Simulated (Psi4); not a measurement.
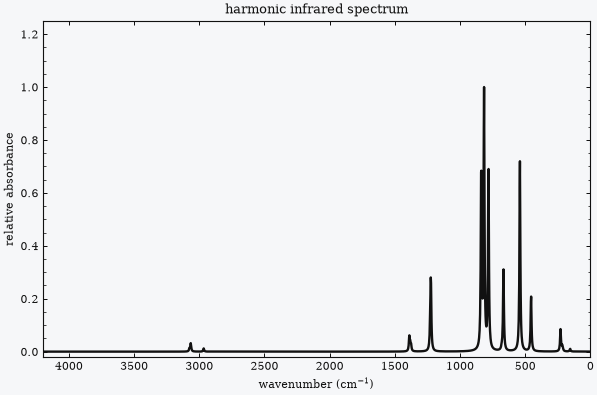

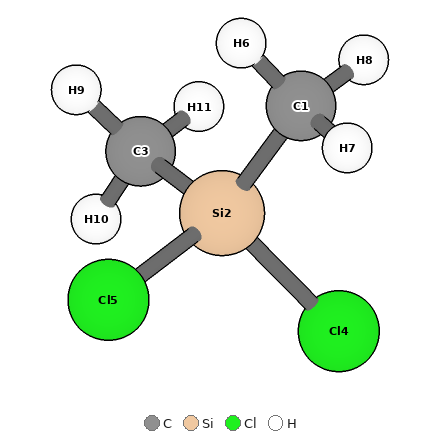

Infrared spectrum of C₂H₆Cl₂Si, SMILES C[Si](C)(Cl)Cl. Unscaled harmonic wavenumbers and double-harmonic intensities, BP86/def2-SVP with Psi4, at a geometry relaxed at this level, isolated molecule. Modes within 2 cm⁻¹ of each other count as one line, with their intensities summed. Lorentzian lines of 8 cm⁻¹ full width. Close modes add up in the curve.

### Which lines are the most intense?

815.7 cm⁻¹ (131.4 km/mol), 540.8 cm⁻¹ (97.7 km/mol) and 781.9 cm⁻¹ (94.1 km/mol).

### Which is the highest mode?

3075.3 cm⁻¹ (1.5 km/mol).

### List the modes.

| cm⁻¹ | km/mol |
| --- | --- |
| 155.4 (×2) | 1.4 |
| 161.2 | 0.0 |
| 166.0 | 0.1 |
| 211.6 | 0.9 |
| 216.2 | 2.2 |
| 229.1 | 11.3 |
| 455.1 | 28.4 |
| 540.8 | 97.7 |
| 666.8 | 41.7 |
| 680.5 | 1.1 |
| 735.2 | 0.0 |
| 781.9 | 94.1 |
| 815.7 | 131.4 |
| 837.5 | 92.4 |
| 1223.4 | 32.9 |
| 1228.2 | 12.7 |
| 1375.5 (×2) | 2.8 |
| 1382.2 | 3.5 |
| 1389.1 | 7.2 |
| 2966.1 (×2) | 1.6 |
| 3065.0 (×2) | 4.2 |
| 3075.3 (×2) | 1.5 |

Caveats: double-zeta basis.

Cost: the Psi4 run behind this (11 atoms in its input) took 6.7 min of wall time on one thread of Intel Xeon 6975P-C (Granite Rapids). The host was shared with other jobs.
